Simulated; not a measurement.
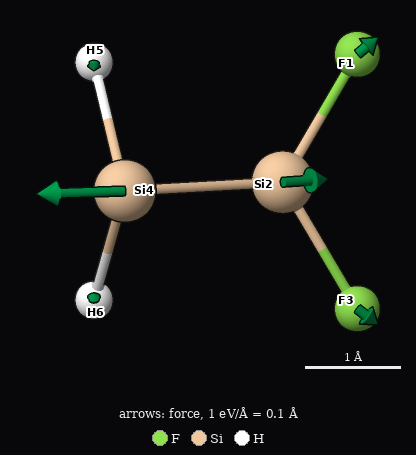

Starting geometry of Si2H2F2 with the computed forces as green arrows. The picture is a ball-and-stick view, seen face on.

The calculation used RKS PBE-D4/def2-SVP.

Input
```yaml
crystal:
  periodic: [false, false, false]
  atoms:
    - {symbol: F, position_ang: [1.826453, -0.797238, 0.075959]}
    - {symbol: Si, position_ang: [0.281566, -0.597855, 0.171413]}
    - {symbol: F, position_ang: [-0.605653, -1.757858, 0.721524]}
    - {symbol: Si, position_ang: [-0.366653, 1.152023, 0.333702]}
    - {symbol: H, position_ang: [0.568638, 1.449381, -0.952520]}
    - {symbol: H, position_ang: [-1.704351, 0.551547, -0.350078]}
basis:
  gaussian: {orbitals: def2-SVP}
hamiltonian: {xc: pbe, dispersion: d4}
relax: {f_tol: 0.03, max_steps: 250}
```

Launched with:
```bash
dft run in.yaml --threads 2 --pin off --events-out ev --progress --plain --max-ram 4352MiB
```

What follows when this structure is relaxed?

Answer. It isn't relaxed: the largest force vector, on Si4, is 9.97 eV/Å. The final displacements follow the starting forces only in part (cosine between the two patterns 0.49). The largest moves after the best rigid fit, 0.39 Å, are those of F1 and F3. Largest moves by element: F 0.39 Å, H 0.37 Å, Si 0.25 Å. Near-neighbour distances that change, for instance: Si2–Si4 1.873 → 2.257 Å, Si4–H5 1.618 → 1.528 Å, F1–Si2 1.561 → 1.628 Å. Among the angles between lasting bonds that change: F1–Si2–F3 119.3° → 104.1°, Si2–Si4–H5 84.4° → 92.3°, F1–Si2–Si4 117.9° → 125.1°. After 10 accepted moves (13 points after the start) the energy has fallen by 2.071 eV. The largest force component goes from 9.2 to 0.02 eV/Å. The line search rejected the trial steps at points 5, 10, 12 of the run, counted from 0. The run took 24 s on 2 threads of Intel Xeon Platinum 8259CL @ 2.50GHz, with other jobs on the host.
